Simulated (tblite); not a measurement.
**Run report: C2H13FSi5, geometry relaxation (part 1 of 4)**

C2H13FSi5, computed with GFN2-xTB geometry optimisation, gas phase (tblite 0.8.0).

It belongs to a series of runs on one base structure; here: constitutional isomer.

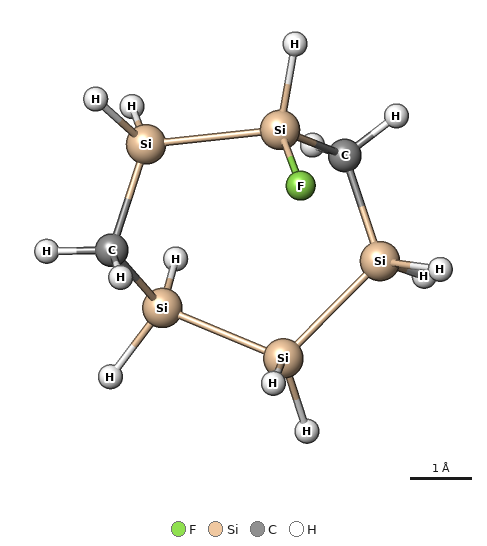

Figure 1. The starting structure (ball-and-stick view, seen at a tilt). Bond lengths as drawn: C–H 1.08 to 1.10 Å, C–Si 1.84 to 1.85 Å, F–Si 1.60 Å, H–Si 1.47 to 1.50 Å and Si–Si 2.29 to 2.32 Å.

**The input**
```
{"job": {"kind": "relax", "xc": "GFN2-xTB", "basis": "xTB"}, "charge": 0, "multiplicity": 1}
F      1.634000    -1.019100    -1.678800
Si     1.235500    -1.593800    -0.245000
C      1.760300    -0.429900     1.094200
Si     1.873900     1.308400     0.461600
Si     0.003100     2.173500    -0.527300
Si    -1.842600     0.977500     0.159000
C     -2.039400    -0.554500    -0.849200
Si    -1.052100    -1.940000    -0.120300
H      1.935800    -2.902300    -0.040100
H      1.063100    -0.482500     1.949200
H      2.728300    -0.731400     1.474300
H      2.171200     2.152300     1.650100
H      3.044000     1.448500    -0.418000
H      0.105200     2.068100    -2.018800
H     -0.147300     3.621900    -0.175100
H     -1.740700     0.686300     1.628100
H     -3.039800     1.829200    -0.033700
H     -1.768300    -0.389300    -1.891700
H     -3.098700    -0.839300    -0.842900
H     -1.445100    -2.187800     1.295700
H     -1.389100    -3.178700    -0.871900
```

The first line tells a small driver script what to run in tblite; the rest is the geometry in Å.

Run on 1 CPU thread, shared host.

Launch command:
```bash
OMP_NUM_THREADS=1 python <driver script> task.json out
```

**What the program printed**
```
step      E/eV     max force
  0    -660.97702    2.048
  1    -661.14921    0.836
  2    -661.20801    0.389
  3    -661.23580    0.394
  4    -661.27294    0.401
  5    -661.30999    0.464
  6    -661.33907    0.361
  7    -661.35410    0.193
  8    -661.36122    0.175
  9    -661.36724    0.166
 10    -661.37302    0.185
 11    -661.37737    0.189
 12    -661.38060    0.123
 13    -661.38314    0.115
 14    -661.38527    0.096
 15    -661.38691    0.113
 16    -661.38794    0.093
 17    -661.38866    0.061
 18    -661.38937    0.066
 19    -661.39024    0.081
 20    -661.39123    0.077
 21    -661.39217    0.061
 22    -661.39295    0.060
 23    -661.39368    0.073
 24    -661.39444    0.067
 25    -661.39521    0.063
 26    -661.39587    0.058
 27    -661.39638    0.056
 28    -661.39681    0.056
 29    -661.39720    0.046
 30    -661.39753    0.042
 31    -661.39786    0.040
 32    -661.39829    0.049
 33    -661.39887    0.061
 34    -661.39948    0.058
 35    -661.39988    0.045
 36    -661.40009    0.032
 37    -661.40028    0.045
 38    -661.40055    0.056
 39    -661.40086    0.051
 40    -661.40109    0.033
 41    -661.40122    0.026
 42    -661.40132    0.024
 43    -661.40144    0.035
 44    -661.40159    0.038
 45    -661.40175    0.034
 46    -661.40188    0.039
 47    -661.40199    0.032
 48    -661.40210    0.026
 49    -661.40219    0.025
 50    -661.40226    0.019
 51    -661.40232    0.017
 52    -661.40237    0.016
 53    -661.40243    0.016
 54    -661.40249    0.017
 55    -661.40256    0.019
 56    -661.40262    0.019
 57    -661.40268    0.017
 58    -661.40272    0.013
 59    -661.40275    0.012
 60    -661.40277    0.011
 61    -661.40279    0.011
 62    -661.40281    0.012
 63    -661.40284    0.014
 64    -661.40287    0.013
 65    -661.40289    0.012
 66    -661.40291    0.010
 67    -661.40292    0.009
```

**Trajectory as extended XYZ (Å, eV, eV/Å), 39 of the 68 frames kept, from step=0 to step=67**
```
21
Properties=species:S:1:pos:R:3:forces:R:3 step=0 energy=-660.97702
F     1.6340   -1.0191   -1.6788    0.3380   0.1700  -0.5700
Si    1.2355   -1.5938   -0.2450   -0.9620  -1.7510   0.4510
C     1.7603   -0.4299    1.0942   -0.0130  -0.2770   0.9440
Si    1.8739    1.3084    0.4616    0.5650   1.6600   0.0600
Si    0.0031    2.1735   -0.5273   -0.1850   0.2020  -0.3480
Si   -1.8426    0.9775    0.1590   -0.1310   1.6720   0.8140
C    -2.0394   -0.5545   -0.8492   -1.0130  -0.3890  -0.6160
Si   -1.0521   -1.9400   -0.1203    0.8090  -1.3120   0.1730
H     1.9358   -2.9023   -0.0401   -0.0300   0.5040  -0.3290
H     1.0631   -0.4825    1.9492    0.2840  -0.0140  -0.3660
H     2.7283   -0.7314    1.4743    0.1960  -0.0030   0.1880
H     2.1712    2.1523    1.6501    0.0940  -0.1300  -0.1110
H     3.0440    1.4485   -0.4180    0.0660  -0.1260   0.0850
H     0.1052    2.0681   -2.0188   -0.0150   0.2130   0.3900
H    -0.1473    3.6219   -0.1751    0.0710  -0.4360  -0.2450
H    -1.7407    0.6863    1.6281   -0.1760  -0.0150  -0.4350
H    -3.0398    1.8292   -0.0337   -0.0180  -0.2030   0.1530
H    -1.7683   -0.3893   -1.8917   -0.0160   0.0270   0.0440
H    -3.0987   -0.8393   -0.8429    0.1530  -0.0050  -0.1290
H    -1.4451   -2.1878    1.2957    0.0110   0.0760  -0.3390
H    -1.3891   -3.1787   -0.8719   -0.0290   0.1380   0.1860
21
Properties=species:S:1:pos:R:3:forces:R:3 step=2 energy=-661.20801
F     1.6421   -1.0188   -1.6862    0.0150  -0.2260   0.3160
Si    1.2113   -1.6389   -0.2354   -0.0360  -0.0680   0.0120
C     1.7618   -0.4337    1.1087    0.1090   0.1090  -0.2810
Si    1.8899    1.3528    0.4648    0.1130   0.2150   0.0330
Si   -0.0014    2.1796   -0.5381    0.0390   0.0110  -0.0520
Si   -1.8470    1.0209    0.1775   -0.0600   0.1910  -0.0720
C    -2.0574   -0.5618   -0.8552    0.1090   0.0650   0.2780
Si   -1.0355   -1.9750   -0.1188   -0.1990  -0.1640  -0.1230
H     1.9379   -2.8896   -0.0519    0.2440  -0.0630  -0.2490
H     1.0682   -0.4832    1.9440    0.0160   0.0070   0.0600
H     2.7363   -0.7320    1.4822    0.0720   0.0110   0.1390
H     2.1761    2.1511    1.6502    0.1970   0.1750   0.2480
H     3.0487    1.4445   -0.4161    0.2170  -0.0490  -0.0110
H     0.1046    2.0760   -2.0066   -0.0110   0.1800   0.0840
H    -0.1449    3.6085   -0.1840    0.0290  -0.1070  -0.1900
H    -1.7471    0.6858    1.6151   -0.1450  -0.0050  -0.1290
H    -3.0446    1.8250   -0.0281   -0.3300   0.0710   0.1220
H    -1.7691   -0.3881   -1.8926   -0.0610   0.0120   0.0800
H    -3.1027   -0.8422   -0.8481   -0.1890  -0.0940  -0.1110
H    -1.4449   -2.1859    1.2850   -0.0110  -0.0080  -0.1360
H    -1.3911   -3.1781   -0.8669   -0.1210  -0.2640  -0.0180
21
Properties=species:S:1:pos:R:3:forces:R:3 step=4 energy=-661.27294
F     1.6470   -1.0350   -1.6676   -0.0030  -0.1710   0.1630
Si    1.1992   -1.6619   -0.2286    0.1870   0.2680   0.1540
C     1.7695   -0.4273    1.0978    0.0410   0.1080  -0.0390
Si    1.9053    1.3853    0.4690    0.0640  -0.2730   0.0640
Si    0.0004    2.1817   -0.5446    0.1360  -0.1440   0.1800
Si   -1.8545    1.0515    0.1789   -0.1560  -0.2520  -0.2630
C    -2.0602   -0.5604   -0.8395   -0.0710   0.0680   0.0490
Si   -1.0432   -2.0002   -0.1275   -0.2660   0.1950  -0.1430
H     1.9575   -2.8898   -0.0755    0.2680  -0.1870  -0.1780
H     1.0737   -0.4823    1.9433    0.1390   0.0800  -0.1450
H     2.7434   -0.7308    1.4944   -0.1350   0.0870  -0.0580
H     2.1931    2.1637    1.6686    0.1840   0.1700   0.1940
H     3.0669    1.4395   -0.4158    0.1720   0.0130   0.0240
H     0.1037    2.0927   -1.9975    0.0110   0.1220  -0.2000
H    -0.1420    3.5970   -0.2017   -0.0050   0.1890  -0.1070
H    -1.7607    0.6855    1.6008   -0.1100   0.0200   0.0210
H    -3.0714    1.8286   -0.0165   -0.2950   0.0930   0.0970
H    -1.7742   -0.3868   -1.8851   -0.0590  -0.0010   0.2500
H    -3.1149   -0.8492   -0.8580    0.1290   0.0390   0.0010
H    -1.4461   -2.1862    1.2715   -0.0630  -0.0720   0.0340
H    -1.4016   -3.1988   -0.8668   -0.1670  -0.3510  -0.1000
21
Properties=species:S:1:pos:R:3:forces:R:3 step=5 energy=-661.30999
F     1.6505   -1.0502   -1.6513    0.0190  -0.0760  -0.0330
Si    1.1950   -1.6723   -0.2196    0.2080   0.1890   0.2360
C     1.7758   -0.4203    1.0900    0.0060   0.0660   0.1190
Si    1.9180    1.4017    0.4736    0.1120  -0.3680   0.1220
Si    0.0049    2.1797   -0.5448    0.1370  -0.1670   0.2120
Si   -1.8637    1.0671    0.1737   -0.2340  -0.3300  -0.2270
C    -2.0645   -0.5580   -0.8279   -0.1590   0.0160  -0.1050
Si   -1.0545   -2.0133   -0.1369   -0.1440   0.2090  -0.1200
H     1.9776   -2.8942   -0.0963    0.1840  -0.1160  -0.1240
H     1.0811   -0.4797    1.9389    0.1290   0.1280  -0.1790
H     2.7450   -0.7277    1.5015   -0.1560   0.1070  -0.1470
H     2.2094    2.1764    1.6858    0.1440   0.0840   0.0420
H     3.0836    1.4364   -0.4148    0.1000   0.0480   0.0780
H     0.1034    2.1073   -1.9961    0.0250   0.0780  -0.2590
H    -0.1401    3.5937   -0.2166   -0.0160   0.2840  -0.0570
H    -1.7728    0.6857    1.5913   -0.0930   0.0450   0.0520
H    -3.0971    1.8333   -0.0061   -0.1780   0.0460   0.0800
H    -1.7790   -0.3860   -1.8738   -0.0220   0.0170   0.2100
H    -3.1201   -0.8530   -0.8647    0.1820   0.0910   0.0760
H    -1.4485   -2.1882    1.2629   -0.0920  -0.1020   0.0960
H    -1.4131   -3.2216   -0.8692   -0.1520  -0.2490  -0.0730
21
Properties=species:S:1:pos:R:3:forces:R:3 step=7 energy=-661.35410
F     1.6561   -1.0719   -1.6339    0.0180   0.0070  -0.1360
Si    1.1983   -1.6810   -0.1987    0.0850  -0.0630   0.0540
C     1.7841   -0.4093    1.0848   -0.0230  -0.0380   0.1190
Si    1.9405    1.4075    0.4860    0.1090  -0.1320   0.0890
Si    0.0157    2.1713   -0.5374    0.0180  -0.0150   0.0470
Si   -1.8867    1.0737    0.1594   -0.1510  -0.1020  -0.0020
C    -2.0755   -0.5554   -0.8179   -0.0730  -0.0910  -0.1360
Si   -1.0723   -2.0237   -0.1533    0.1010  -0.0260   0.0260
H     2.0095   -2.9023   -0.1277    0.0300   0.0500  -0.0260
H     1.0936   -0.4695    1.9281   -0.0410   0.1540   0.0130
H     2.7426   -0.7194    1.5038    0.0430   0.0450  -0.1040
H     2.2363    2.1945    1.7064    0.0890  -0.0550  -0.1490
H     3.1085    1.4350   -0.4088    0.0240   0.0630   0.1360
H     0.1043    2.1291   -2.0037    0.0340   0.0180  -0.0430
H    -0.1381    3.6011   -0.2380    0.0040   0.1130  -0.0270
H    -1.7928    0.6887    1.5807   -0.0870   0.0680   0.0110
H    -3.1357    1.8399    0.0107   -0.0100  -0.0440   0.0400
H    -1.7852   -0.3831   -1.8539    0.0430   0.0600  -0.0750
H    -3.1222   -0.8541   -0.8689   -0.0500   0.0460   0.1030
H    -1.4562   -2.1958    1.2556   -0.0910  -0.1040   0.0220
H    -1.4338   -3.2582   -0.8737   -0.0730   0.0470   0.0390
21
Properties=species:S:1:pos:R:3:forces:R:3 step=9 energy=-661.36724
F     1.6575   -1.0766   -1.6373   -0.0130  -0.0250  -0.0090
Si    1.2056   -1.6831   -0.1927   -0.0150  -0.0400  -0.1130
C     1.7845   -0.4094    1.0894   -0.0060  -0.0590  -0.0070
Si    1.9499    1.3985    0.4929   -0.0390   0.0730  -0.0550
Si    0.0191    2.1683   -0.5323   -0.0500   0.0510  -0.0240
Si   -1.8995    1.0664    0.1548    0.0410   0.0490   0.0350
C    -2.0804   -0.5600   -0.8233    0.0450  -0.0600  -0.0230
Si   -1.0712   -2.0252   -0.1550    0.0730  -0.0720   0.0610
H     2.0186   -2.9021   -0.1352    0.0410   0.0370  -0.0040
H     1.0932   -0.4577    1.9276   -0.0750   0.0950   0.1140
H     2.7447   -0.7151    1.4978    0.1100  -0.0170   0.0060
H     2.2478    2.1951    1.7019    0.0940  -0.0410  -0.0800
H     3.1156    1.4389   -0.3992    0.0660   0.0380   0.0950
H     0.1068    2.1343   -2.0080    0.0330   0.0030   0.1050
H    -0.1375    3.6099   -0.2438    0.0240  -0.0520  -0.0320
H    -1.8024    0.6936    1.5801   -0.0900   0.0460   0.0010
H    -3.1447    1.8389    0.0164   -0.0230  -0.0480   0.0160
H    -1.7841   -0.3790   -1.8545    0.0010   0.0260  -0.1230
H    -3.1260   -0.8517   -0.8634   -0.1200  -0.0240   0.0280
H    -1.4636   -2.2042    1.2558   -0.0600  -0.0790  -0.0480
H    -1.4427   -3.2629   -0.8724   -0.0360   0.0990   0.0580
21
Properties=species:S:1:pos:R:3:forces:R:3 step=11 energy=-661.37737
F     1.6584   -1.0834   -1.6405   -0.0230  -0.0180   0.0180
Si    1.2104   -1.6887   -0.1932   -0.0310   0.0400  -0.0640
C     1.7847   -0.4126    1.0937    0.0060   0.0080  -0.0410
Si    1.9562    1.3966    0.4952   -0.1280   0.0540  -0.1280
Si    0.0190    2.1687   -0.5289   -0.0600   0.0310  -0.0050
Si   -1.9088    1.0643    0.1524    0.1090   0.0250  -0.0190
C    -2.0835   -0.5675   -0.8295    0.0420   0.0400   0.0420
Si   -1.0665   -2.0318   -0.1534   -0.0460   0.0400   0.0160
H     2.0314   -2.8998   -0.1440    0.0540   0.0000   0.0080
H     1.0896   -0.4406    1.9334    0.0310   0.0100   0.0430
H     2.7531   -0.7121    1.4932   -0.0040  -0.0280   0.0450
H     2.2661    2.1940    1.6941    0.0840  -0.0010   0.0090
H     3.1282    1.4447   -0.3839    0.0870   0.0180   0.0380
H     0.1114    2.1402   -2.0048    0.0320  -0.0180   0.1040
H    -0.1350    3.6141   -0.2523    0.0240  -0.0750  -0.0090
H    -1.8183    0.7012    1.5791   -0.0710   0.0200   0.0230
H    -3.1564    1.8347    0.0233   -0.0170  -0.0460  -0.0130
H    -1.7841   -0.3741   -1.8614   -0.0750  -0.0520  -0.0120
H    -3.1359   -0.8512   -0.8573    0.0380  -0.0360  -0.0360
H    -1.4746   -2.2175    1.2520   -0.0330  -0.0570  -0.0400
H    -1.4542   -3.2624   -0.8677   -0.0180   0.0440   0.0200
21
Properties=species:S:1:pos:R:3:forces:R:3 step=12 energy=-661.38060
F     1.6583   -1.0865   -1.6410   -0.0200   0.0010  -0.0090
Si    1.2108   -1.6906   -0.1946   -0.0130   0.0430   0.0060
C     1.7851   -0.4134    1.0943    0.0040   0.0430  -0.0310
Si    1.9558    1.3984    0.4929   -0.0820   0.0110  -0.0910
Si    0.0175    2.1697   -0.5281   -0.0430   0.0030   0.0180
Si   -1.9096    1.0653    0.1513    0.0610  -0.0060  -0.0230
C    -2.0839   -0.5693   -0.8305    0.0170   0.0670   0.0370
Si   -1.0659   -2.0340   -0.1526   -0.0670   0.0780  -0.0070
H     2.0376   -2.8988   -0.1475    0.0380   0.0070   0.0120
H     1.0893   -0.4343    1.9363    0.0760  -0.0170  -0.0100
H     2.7561   -0.7117    1.4930   -0.0630  -0.0150   0.0320
H     2.2750    2.1938    1.6918    0.0620  -0.0050   0.0020
H     3.1352    1.4471   -0.3776    0.0640   0.0140   0.0270
H     0.1137    2.1422   -2.0008    0.0310  -0.0270   0.0530
H    -0.1335    3.6135   -0.2560    0.0160  -0.0320   0.0090
H    -1.8260    0.7043    1.5789   -0.0560   0.0150   0.0240
H    -3.1615    1.8321    0.0257    0.0060  -0.0500  -0.0240
H    -1.7861   -0.3736   -1.8639   -0.0850  -0.0710   0.0300
H    -3.1385   -0.8520   -0.8563    0.0990  -0.0260  -0.0380
H    -1.4793   -2.2236    1.2494   -0.0280  -0.0490  -0.0160
H    -1.4590   -3.2616   -0.8654   -0.0160   0.0150  -0.0020
21
Properties=species:S:1:pos:R:3:forces:R:3 step=14 energy=-661.38527
F     1.6569   -1.0898   -1.6430   -0.0210   0.0190  -0.0280
Si    1.2108   -1.6911   -0.1959    0.0070   0.0090   0.0670
C     1.7856   -0.4120    1.0933   -0.0020   0.0560  -0.0180
Si    1.9518    1.4010    0.4857    0.0710  -0.0160   0.0220
Si    0.0130    2.1711   -0.5258    0.0040  -0.0280   0.0340
Si   -1.9080    1.0660    0.1496   -0.0550  -0.0160   0.0260
C    -2.0833   -0.5680   -0.8302   -0.0110   0.0440   0.0080
Si   -1.0681   -2.0325   -0.1516   -0.0220   0.0450  -0.0170
H     2.0470   -2.8964   -0.1507   -0.0050   0.0410   0.0140
H     1.0931   -0.4272    1.9396    0.0730  -0.0320  -0.0530
H     2.7562   -0.7119    1.4943   -0.0810   0.0120  -0.0010
H     2.2895    2.1924    1.6876    0.0130  -0.0280  -0.0430
H     3.1470    1.4511   -0.3676    0.0050   0.0060   0.0140
H     0.1187    2.1427   -1.9931    0.0250  -0.0350  -0.0350
H    -0.1307    3.6115   -0.2595   -0.0010   0.0480   0.0360
H    -1.8390    0.7094    1.5800   -0.0290   0.0090   0.0080
H    -3.1666    1.8254    0.0270    0.0300  -0.0430  -0.0410
H    -1.7932   -0.3771   -1.8663   -0.0440  -0.0540   0.0260
H    -3.1367   -0.8546   -0.8567    0.0770  -0.0120  -0.0060
H    -1.4872   -2.2344    1.2454   -0.0240  -0.0270   0.0130
H    -1.4658   -3.2587   -0.8626   -0.0120   0.0040  -0.0260
```

Cost: the GFN2-xTB geometry optimisation behind this (21 atoms in its input) took 0.9 s (wall time) on one thread of Arm Neoverse V1, with a peak memory of 0.18 GiB. The machine was shared with other jobs.
